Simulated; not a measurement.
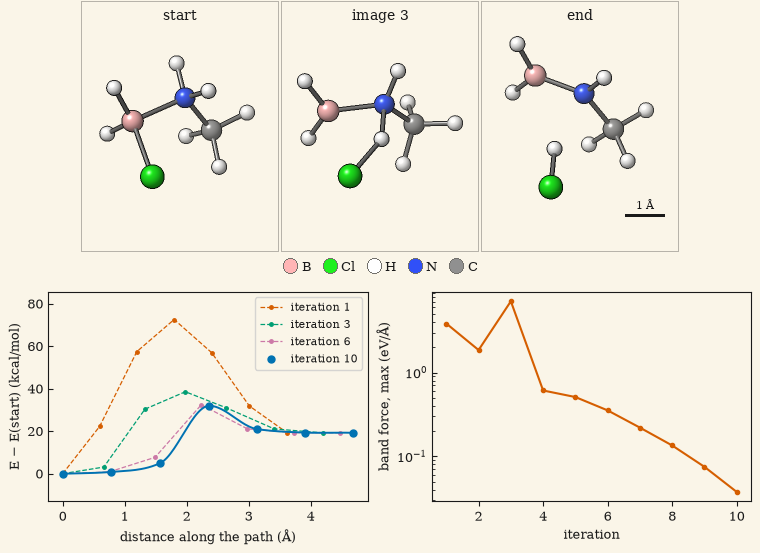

A search for the minimum-energy path of CH₇BClN by the nudged elastic band. Images are numbered from 0 (start) to 6 (end). The plot follows the band through its iterations. The picture is a ball-and-stick view, seen from a free direction.

All numbers below come from RKS PBE0-D4/def2-SVP. Settings: 5 movable images; climbing image.

> Judge this run.

The run is converged, with reservations. The band converged in 10 iterations. The largest component of the band force went from 3.8 to 0.038 eV/Å. The climbing image converged on the top of the path. The largest force component is 0.39 eV/Å at the start and 0.30 eV/Å at the end; unless such forces sit on atoms held in place, that end is no minimum, and the barrier measured from it can be far off. The first iteration put the highest image at 72.6 kcal/mol. Forward barrier 32.0 kcal/mol, backward barrier 12.7 kcal/mol, with image 3 at the top; the reaction energy is +19.3 kcal/mol.

The run behind this (11 atoms in its input) needed 93 s of wall time on 4 threads of Arm Neoverse V1. The command was `dft run in.yaml --threads 4 --pin off --events-out ev --progress --plain --max-ram 9574MiB`. The host was shared with other jobs. The program was a development build.
